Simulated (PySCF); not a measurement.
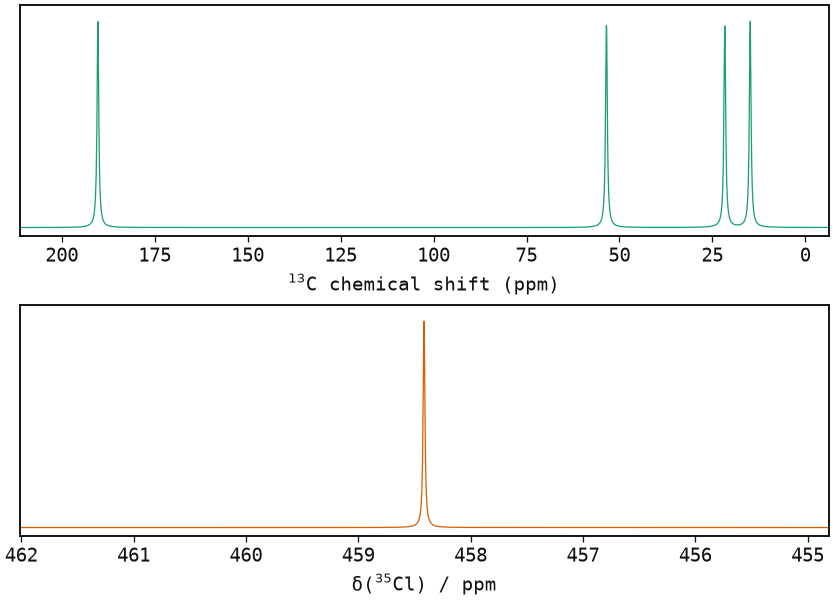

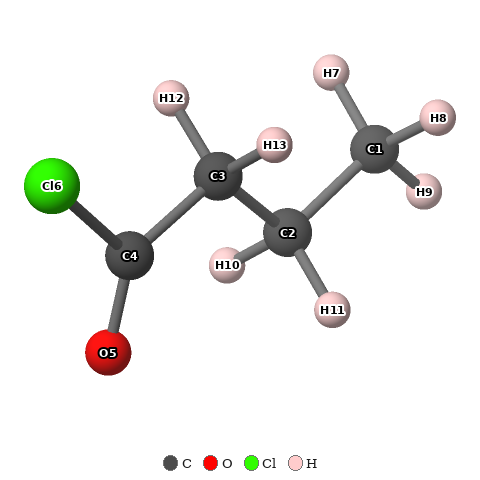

Spectrum and numbered structure of C₄H₇ClO, SMILES CCCC(=O)Cl. GIAO shifts, ωB97X-D/pcSseg-2 with PySCF, at a PBE0-D3(BJ)/def2-SVP geometry (no frequency check), against TMS for ¹³C and HCl for ³⁵Cl computed at the same level (Cl: the usual scale starts at aqueous chloride instead). Gas phase, fully decoupled, line heights follow the number of nuclei, widths are arbitrary (no quadrupolar broadening); values of one conformer, averaged over methyl-type rotors and exact or near symmetry; other conformers aren't averaged in.

Question: Assign the ¹³C signals to the numbered atoms.

Answer:
| δ (ppm) | nuclei | atoms |
| --- | --- | --- |
| 190.3 | 1 | C4 |
| 53.5 | 1 | C3 |
| 21.7 | 1 | C2 |
| 14.8 | 1 | C1 |

Question: Where does the ³⁵Cl line lie?

Answer: At 458.4 ppm (Cl6).

Run time: the wB97X-D/pcSseg-2 NMR shielding run behind this (13 atoms in its input) took 84 s of wall time on one thread of Intel Xeon Platinum 8488C, with a peak memory of 1.5 GiB. The host was shared with other jobs, which can slow a run.
